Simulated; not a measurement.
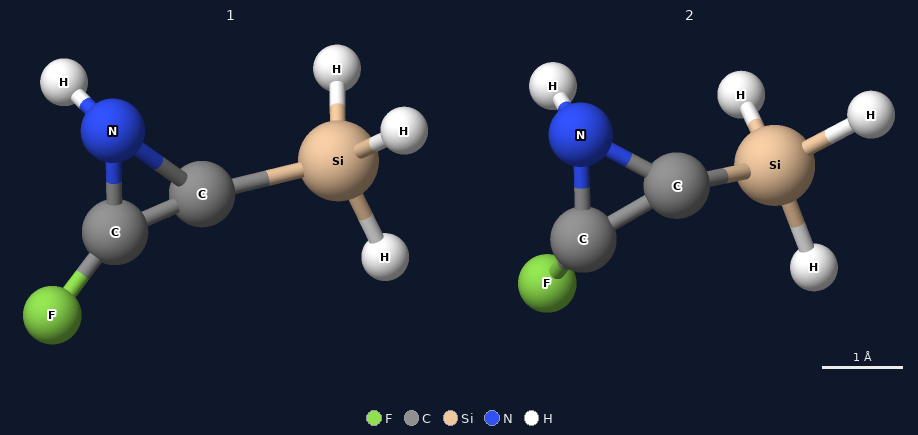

Two geometries of C2H4FNSi (coarse preliminary run), drawn at one scale. One is the start of a relaxation, the other its converged end. A ball-and-stick model, seen at a tilt.

All numbers below come from RKS PBE-D4/def2-SVP. Settings: force threshold 0.03 eV/Å; at most 200 steps.

Which of the two is the end point?

Structure 1 is the relaxed one. The start comes from a force field. The largest move after the best rigid fit is that of the F atom, 1.22 Å. Largest moves by element: F 1.22 Å, C 0.86 Å, H 0.76 Å, Si 0.37 Å, N 0.12 Å. Some distances before and after: C–N 1.390 → 1.744 Å, C–Si 1.672 → 1.834 Å, C–C 1.355 → 1.304 Å, C–F 1.360 → 1.314 Å. Bond angles that change, for instance: C–C–Si 132.0° → 167.8°, F–C–C 123.1° → 146.2°, C–C–N 61.5° → 80.8°. After 13 accepted moves (16 points after the start) the energy has fallen by 208.5 kJ/mol. Largest force component: 5.9 eV/Å at the start, 0.014 eV/Å at the end. The line search rejected the trial steps at points 10, 11, 15 of the run, counted from 0. The run took 32 s on 2 threads of Arm Neoverse V1, on a shared host.
